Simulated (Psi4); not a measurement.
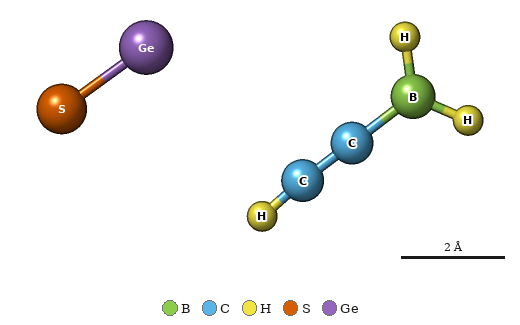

Figure 1. The structure as given in the input (ball-and-stick view, seen on its broad side). Sticks mark near contacts. Bond lengths as drawn: B–C 1.50 Å, B–H 1.17 Å, C–C 1.21 Å, C–H 1.06 Å and Ge–S 2.04 Å.

## Run report: C2H3BGeS, interaction calculation (part 1 of 3)

C2H3BGeS, SMILES BC#C.[S+]#[Ge-], computed with SVWN-RPA/cc-pVDZ, RKS (Psi4 1.11).

The geometry comes from this level: GFN2-xTB.

### The input (input.inp)
```
memory 1600 mb

molecule {
  0 1
  B     -1.482430     1.057440    -0.711560
  C     -0.661290    -0.166690    -0.439790
  C     -0.009180    -1.157590    -0.192070
  H     -2.519420     0.943230    -1.237640
  H     -1.084610     2.105390    -0.376040
  H      0.502130    -2.063610    -0.009330
  --
  0 1
  S      4.228430    -1.326270     2.295520
  Ge     3.107370     0.323690     1.845680
  symmetry c1
  no_reorient
  no_com
}

set {
  df_basis_scf def2-universal-jkfit
}

energy('svwn/cc-pVDZ', bsse_type='vmfc')
print_variables()
```

Hardware: 1 thread of AMD EPYC (Zen 4), 24 GiB of memory available, shared host.

Command:
```bash
psi4 -n 1 input.inp input.out
```

### Log
```
Psi4 1.11 release

  //>>>>>>>>>>>>>>>>>>>>>>>>>>>>>>>>>>>//
  //   ManyBody Setup: N-Body Levels 2 //
  //<<<<<<<<<<<<<<<<<<<<<<<<<<<<<<<<<<<//

    Model chemistry "(auto)" (§A):          5
        Number of 1-body computations:      4 (nocp: 2, cp: 2, vmfc_compute: 4)
        Number of 2-body computations:      1 (nocp: 1, cp: 1, vmfc_compute: 1)

    -----------------------------------------------------------------------
                               Psi4 1.11 release

    h
    h
    h

    -----------------------------------------------------------------------

    Memory:     1.5 GiB
    Threads:    1
                ecpint, einsums, f̶o̶r̶t̶e̶, gauxc, gcp, g̶d̶m̶a̶, geometric, g̶p̶u̶_̶d̶f̶c̶c̶,
                i̶n̶t̶e̶g̶r̶a̶t̶o̶r̶x̶x̶, i̶p̶i̶, libefp, m̶d̶i̶, m̶p̶2̶d̶, m̶r̶c̶c̶, ooo,
                o̶p̶e̶n̶f̶e̶r̶m̶i̶o̶n̶p̶s̶i̶4̶, pcmsolver, p̶s̶i̶4̶f̶o̶c̶k̶c̶i̶, p̶s̶i̶x̶a̶s̶,
                p̶y̶e̶i̶n̶s̶u̶m̶s̶, r̶e̶s̶p̶, s̶i̶m̶i̶n̶t̶, s̶n̶s̶m̶p̶2̶,
                v̶2̶r̶d̶m̶_̶c̶a̶s̶s̶c̶f̶

   => Loading Basis Set <=

    Name: CC-PVDZ
    Role: ORBITAL
    Keyword: BASIS

         ---------------------------------------------------------
                                   SCF
                              RKS Reference
                        1 Threads,   1525 MiB Core
         ---------------------------------------------------------

  ==> Geometry <==

    Molecular point group: c1
    Full point group: C1

    Geometry (in Bohr), charge = 0, multiplicity = 1:

       Center              X                  Y                   Z               Mass
    ------------   -----------------  -----------------  -----------------  -----------------
         B           -2.801386700162     1.998271994104    -1.344653521831    11.009305360000
         C           -1.249656989504    -0.314998447853    -0.831082652715    12.000000000000
         C           -0.017347685832    -2.187528065569    -0.362959696917    12.000000000000
         H           -4.761013795001     1.782446373316    -2.338800641912     1.007825032230
         H           -2.049615852933     3.978610487278    -0.710612612217     1.007825032230
         H            0.948888179376    -3.899657729756    -0.017631144751     1.007825032230

  Running in c1 symmetry.

  Rotational constants: A =      0.82697  B =      0.25810  C =      0.19678 [cm^-1]
  Rotational constants: A =  24792.02786  B =   7737.59827  C =   5899.29929 [MHz]
  Nuclear repulsion =   46.898243824965739

  Charge       = 0
  Multiplicity = 1
  Electrons    = 20
  Nalpha       = 10
  Nbeta        = 10

  ==> Algorithm <==

  SCF Algorithm Type is DF.
  DIIS enabled.
  MOM disabled.
  Fractional occupation disabled.
  Guess Type is SAD.
  Energy threshold   = 1.00e-06
  Density threshold  = 1.00e-06
  Integral threshold = 1.00e-12

  ==> Primary Basis <==

  Basis Set: CC-PVDZ
    Blend: CC-PVDZ
    Number of shells: 27
    Number of basis functions: 57
    Number of Cartesian functions: 60
    Spherical Harmonics?: true
    Max angular momentum: 2

  ==> DFT Potential <==

   => LibXC <=

    Version 7.1.2

   => Composite Functional: SVWN <=

    Slater exchange
    Vosko, Wilk & Nusair (VWN5_RPA)

    Deriv               =              1
    GGA                 =          FALSE
    Meta                =          FALSE

    Exchange Hybrid     =          FALSE
    MP2 Hybrid          =          FALSE

   => Exchange Functionals <=

    1.0000         XC_LDA_X

   => Correlation Functionals <=

    1.0000   XC_LDA_C_VWN_RPA

   => LibXC Density Thresholds  <==

    XC_LDA_C_VWN_RPA:  1.00E-15
    XC_LDA_X:  1.00E-15

   => Molecular Quadrature <=

    Radial Scheme          =       TREUTLER
    Pruning Scheme         =           NONE
    Nuclear Scheme         =       TREUTLER

    Blocking Scheme        =         OCTREE
    BS radius alpha        =              1
    Pruning alpha          =              1
    Radial Points          =             75
    Spherical Points       =            302
    Total Points           =         130262
    Total Blocks           =           1045
    Max Points             =            255
    Max Functions          =             57
    Weights Tolerance      =       1.00E-15

   => Loading Basis Set <=

    Name: DEF2-UNIVERSAL-JKFIT
    Role: JKFIT
    Keyword: DF_BASIS_SCF

  ==> Integral Setup <==

  DFHelper Memory: AOs need 0.008 GiB; user supplied 1.068 GiB.
  SCF_SUBTYPE=INCORE selected. In-core MEM_DF algorithm will be used.
  Using in-core AOs.

  ==> MemDFJK: Density-Fitted J/K Matrices <==

    J tasked:                   Yes
    K tasked:                    No
    wK tasked:                   No
    Memory [MiB]:              1093
    Algorithm:                 Core
    Schwarz Cutoff:           1E-12
    Mask sparsity (%):       0.0000
    Fitting Condition:        1E-10

   => Auxiliary Basis Set <=

  Basis Set: DEF2-UNIVERSAL-JKFIT
    Blend: DEF2-UNIVERSAL-JKFIT
    Number of shells: 93
    Number of basis functions: 279
    Number of Cartesian functions: 327
    Spherical Harmonics?: true
    Max angular momentum: 4

  Cached 100.0% of DFT collocation blocks in 0.050 [GiB].

  Minimum eigenvalue in the overlap matrix is 6.7085445993E-04.
  Reciprocal condition number of the overlap matrix is 1.5516987501E-04.
    Using symmetric orthogonalization.

  ==> Pre-Iterations <==

  SCF Guess: Superposition of Atomic Densities via on-the-fly atomic UHF (no occupation information).

   -------------------------
    Irrep   Nso     Nmo
   -------------------------
     A         57      57
   -------------------------
    Total      57      57
   -------------------------

  ==> Iterations <==

                           Total Energy        Delta E     RMS |[F,P]|

   @DF-RKS iter SAD:  -101.49535312824756   -1.01495e+02   0.00000e+00
   @DF-RKS iter   1:  -101.85925024417331   -3.63897e-01   1.07328e-02 ADIIS/DIIS
   @DF-RKS iter   2:  -101.62628933437790    2.32961e-01   1.52445e-02 ADIIS/DIIS
   @DF-RKS iter   3:  -102.06049918212265   -4.34210e-01   5.73625e-03 ADIIS/DIIS
   @DF-RKS iter   4:  -102.10832163967952   -4.78225e-02   2.62706e-03 ADIIS/DIIS
   @DF-RKS iter   5:  -102.12062024870752   -1.22986e-02   6.76677e-04 ADIIS/DIIS
   @DF-RKS iter   6:  -102.12170837858746   -1.08813e-03   1.07810e-04 ADIIS/DIIS
   @DF-RKS iter   7:  -102.12173475193406   -2.63733e-05   1.27271e-05 DIIS
   @DF-RKS iter   8:  -102.12173510034840   -3.48414e-07   1.68217e-06 DIIS
   @DF-RKS iter   9:  -102.12173510778214   -7.43374e-09   1.43770e-07 DIIS
  Energy and wave function converged.

  ==> Post-Iterations <==

   Electrons on quadrature grid:
      Ntotal   =   20.0000014779 ; deviation = 1.478e-06

    Orbital Energies [Eh]
    ---------------------

    Doubly Occupied:

       1A     -9.828865     2A     -9.807300     3A     -6.457937
       4A     -0.706944     5A     -0.544636     6A     -0.486423
       7A     -0.370697     8A     -0.351167     9A     -0.305553
      10A     -0.269094

    Virtual:

      11A     -0.146036    12A     -0.025300    13A      0.024098
      14A      0.049136    15A      0.092676    16A      0.115197
      17A      0.189517    18A      0.207127    19A      0.234861
      20A      0.256437    21A      0.273629    22A      0.298845
      23A      0.415767    24A      0.454839    25A      0.543656
      26A      0.562372    27A      0.564570    28A      0.573031
      29A      0.634092    30A      0.676390    31A      0.724076
      32A      0.736934    33A      0.830945    34A      0.873378
      35A      0.949657    36A      1.010415    37A      1.015310
      38A      1.067451    39A      1.145464    40A      1.157760
      41A      1.172000    42A      1.304154    43A      1.327923
      44A      1.389156    45A      1.442373    46A      1.490674
      47A      1.589121    48A      1.700886    49A      1.822184
      50A      1.935041    51A      1.990849    52A      2.184468
      53A      2.198240    54A      2.294854    55A      2.486422
      56A      2.514421    57A      3.067579

    Final Occupation by Irrep:
              A
    DOCC [    10 ]
    NA   [    10 ]
    NB   [    10 ]

  @DF-RKS Final Energy:  -102.12173510778214

   => Energetics <=

    Nuclear Repulsion Energy =             46.8982438249657392
    One-Electron Energy =                -229.2272323885316041
    Two-Electron Energy =                  95.4774300732361354
    DFT Exchange-Correlation Energy =     -15.2701766174523996
    Empirical Dispersion Energy =           0.0000000000000000
    VV10 Nonlocal Energy =                  0.0000000000000000
    Total Energy =                       -102.1217351077821434

Computation Completed

Properties will be evaluated at   0.000000,   0.000000,   0.000000 [a0]

Properties computed using the SCF density matrix

 Multipole Moments:

 ------------------------------------------------------------------------------------
     Multipole            Electronic (a.u.)      Nuclear  (a.u.)        Total (a.u.)
 ------------------------------------------------------------------------------------

 L = 1.  Multiply by 2.5417464519 to convert [e a0] to [Debye]
 Dipole X            :         27.6721196          -27.4707030            0.2014166
 Dipole Y            :          2.8002536           -3.1624000           -0.3621464
 Dipole Z            :         17.0219475          -16.9545661            0.0673814
 Magnitude           :                                                    0.4198320

 ------------------------------------------------------------------------------------

	total time  =          2 seconds =       0.03 minutes

    Psi4 run time: 0:00:01.96

    -----------------------------------------------------------------------
                               Psi4 1.11 release

    h
    h
    h

    -----------------------------------------------------------------------

    Memory:     1.5 GiB
    Threads:    1
                ecpint, einsums, f̶o̶r̶t̶e̶, gauxc, gcp, g̶d̶m̶a̶, geometric, g̶p̶u̶_̶d̶f̶c̶c̶,
                i̶n̶t̶e̶g̶r̶a̶t̶o̶r̶x̶x̶, i̶p̶i̶, libefp, m̶d̶i̶, m̶p̶2̶d̶, m̶r̶c̶c̶, ooo,
                o̶p̶e̶n̶f̶e̶r̶m̶i̶o̶n̶p̶s̶i̶4̶, pcmsolver, p̶s̶i̶4̶f̶o̶c̶k̶c̶i̶, p̶s̶i̶x̶a̶s̶,
                p̶y̶e̶i̶n̶s̶u̶m̶s̶, r̶e̶s̶p̶, s̶i̶m̶i̶n̶t̶, s̶n̶s̶m̶p̶2̶,
                v̶2̶r̶d̶m̶_̶c̶a̶s̶s̶c̶f̶

  ==> Geometry <==

    Molecular point group: c1
    Full point group: C1

    Geometry (in Bohr), charge = 0, multiplicity = 1:

       Center              X                  Y                   Z               Mass
    ------------   -----------------  -----------------  -----------------  -----------------
         S            7.990574640670    -2.506287068411     4.337904115511    31.972071174400
         GE           5.872078270464     0.611685449549     3.487829715235    73.921177761000

  Running in c1 symmetry.

  Rotational constants: A =      0.29976  B =      0.00984  C =      0.00953 [cm^-1]
  Rotational constants: A =   8986.48860  B =    294.94857  C =    285.57559 [MHz]
  Nuclear repulsion =  132.496701453555630

  Charge       = 0
  Multiplicity = 1
  Electrons    = 48
  Nalpha       = 24
  Nbeta        = 24

  ==> Primary Basis <==

  Basis Set: CC-PVDZ
    Blend: CC-PVDZ
    Number of shells: 19
    Number of basis functions: 45
    Number of Cartesian functions: 48
    Spherical Harmonics?: true
    Max angular momentum: 2

   => Molecular Quadrature <=

    Radial Scheme          =       TREUTLER
    Pruning Scheme         =           NONE
    Nuclear Scheme         =       TREUTLER

    Blocking Scheme        =         OCTREE
    BS radius alpha        =              1
    Pruning alpha          =              1
    Radial Points          =             75
    Spherical Points       =            302
    Total Points           =          41372
    Total Blocks           =            380
    Max Points             =            254
    Max Functions          =             45
    Weights Tolerance      =       1.00E-15

  ==> Integral Setup <==

  DFHelper Memory: AOs need 0.008 GiB; user supplied 1.105 GiB.
  SCF_SUBTYPE=INCORE selected. In-core MEM_DF algorithm will be used.
  Using in-core AOs.

  ==> MemDFJK: Density-Fitted J/K Matrices <==

    J tasked:                   Yes
    K tasked:                    No
    wK tasked:                   No
    Memory [MiB]:              1131
    Algorithm:                 Core
    Schwarz Cutoff:           1E-12
    Mask sparsity (%):       0.0000
    Fitting Condition:        1E-10

   => Auxiliary Basis Set <=

  Basis Set: DEF2-UNIVERSAL-JKFIT
    Blend: DEF2-UNIVERSAL-JKFIT
    Number of shells: 98
    Number of basis functions: 394
    Number of Cartesian functions: 526
    Spherical Harmonics?: true
    Max angular momentum: 5

  Cached 100.0% of DFT collocation blocks in 0.013 [GiB].

  Minimum eigenvalue in the overlap matrix is 1.8278463342E-02.
  Reciprocal condition number of the overlap matrix is 6.2212390628E-03.
    Using symmetric orthogonalization.

  ==> Pre-Iterations <==

  SCF Guess: Superposition of Atomic Densities via on-the-fly atomic UHF (no occupation information).

   -------------------------
    Irrep   Nso     Nmo
   -------------------------
     A         45      45
   -------------------------
    Total      45      45
   -------------------------

  ==> Iterations <==

                           Total Energy        Delta E     RMS |[F,P]|

   @DF-RKS iter SAD: -2468.14988630453490   -2.46815e+03   0.00000e+00
   @DF-RKS iter   1: -2470.90612452013329   -2.75624e+00   2.55532e-02 ADIIS/DIIS
   @DF-RKS iter   2: -2470.15365606855221    7.52468e-01   3.94690e-02 ADIIS/DIIS
   @DF-RKS iter   3: -2471.66994489600984   -1.51629e+00   3.77597e-03 ADIIS/DIIS
   @DF-RKS iter   4: -2471.63110002357280    3.88449e-02   5.78282e-03 ADIIS/DIIS
   @DF-RKS iter   5: -2471.68173120723441   -5.06312e-02   1.68681e-03 ADIIS/DIIS
   @DF-RKS iter   6: -2471.68657326406264   -4.84206e-03   2.54665e-05 DIIS
   @DF-RKS iter   7: -2471.68657335567741   -9.16148e-08   2.86931e-05 DIIS
   @DF-RKS iter   8: -2471.68657471657480   -1.36090e-06   7.88991e-06 DIIS
   @DF-RKS iter   9: -2471.68657482481285   -1.08238e-07   1.04370e-06 DIIS
   @DF-RKS iter  10: -2471.68657482653134   -1.71849e-09   1.50049e-07 DIIS
  Energy and wave function converged.

  ==> Post-Iterations <==

   Electrons on quadrature grid:
      Ntotal   =   48.0000037837 ; deviation = 3.784e-06

    Final Occupation by Irrep:
              A
    DOCC [    24 ]
    NA   [    24 ]
    NB   [    24 ]

  @DF-RKS Final Energy: -2471.68657482653134

   => Energetics <=

    Nuclear Repulsion Energy =            132.4967014535556302
    One-Electron Energy =               -3707.6075288390579772
    Two-Electron Energy =                1204.5244973388430481
    DFT Exchange-Correlation Energy =    -101.1002447798720993
    Empirical Dispersion Energy =           0.0000000000000000
    VV10 Nonlocal Energy =                  0.0000000000000000
    Total Energy =                      -2471.6865748265313414

Computation Completed

Properties will be evaluated at   0.000000,   0.000000,   0.000000 [a0]

Properties computed using the SCF density matrix

 Multipole Moments:

 ------------------------------------------------------------------------------------
     Multipole            Electronic (a.u.)      Nuclear  (a.u.)        Total (a.u.)
 ------------------------------------------------------------------------------------

 L = 1.  Multiply by 2.5417464519 to convert [e a0] to [Debye]
 Dipole X            :       -316.1622008          315.7556989           -0.4065018
 Dipole Y            :         21.1249423          -20.5266587            0.5982836
 Dipole Z            :       -181.1801309          181.0170167           -0.1631142
 Magnitude           :                                                    0.7414804

 ------------------------------------------------------------------------------------

	total time  =          2 seconds =       0.03 minutes

    Psi4 run time: 0:00:01.58

    -----------------------------------------------------------------------
                               Psi4 1.11 release

    h
    h
    h

    -----------------------------------------------------------------------

    Memory:     1.5 GiB
    Threads:    1
                ecpint, einsums, f̶o̶r̶t̶e̶, gauxc, gcp, g̶d̶m̶a̶, geometric, g̶p̶u̶_̶d̶f̶c̶c̶,
                i̶n̶t̶e̶g̶r̶a̶t̶o̶r̶x̶x̶, i̶p̶i̶, libefp, m̶d̶i̶, m̶p̶2̶d̶, m̶r̶c̶c̶, ooo,
                o̶p̶e̶n̶f̶e̶r̶m̶i̶o̶n̶p̶s̶i̶4̶, pcmsolver, p̶s̶i̶4̶f̶o̶c̶k̶c̶i̶, p̶s̶i̶x̶a̶s̶,
                p̶y̶e̶i̶n̶s̶u̶m̶s̶, r̶e̶s̶p̶, s̶i̶m̶i̶n̶t̶, s̶n̶s̶m̶p̶2̶,
                v̶2̶r̶d̶m̶_̶c̶a̶s̶s̶c̶f̶

  ==> Geometry <==

    Molecular point group: c1
    Full point group: C1

    Geometry (in Bohr), charge = 0, multiplicity = 1:
```

Run time: the Psi4 run behind this (8 atoms in its input) took 20 s on one thread of AMD EPYC 9B14 (Zen 4). The machine was shared with other jobs, which can slow a run.
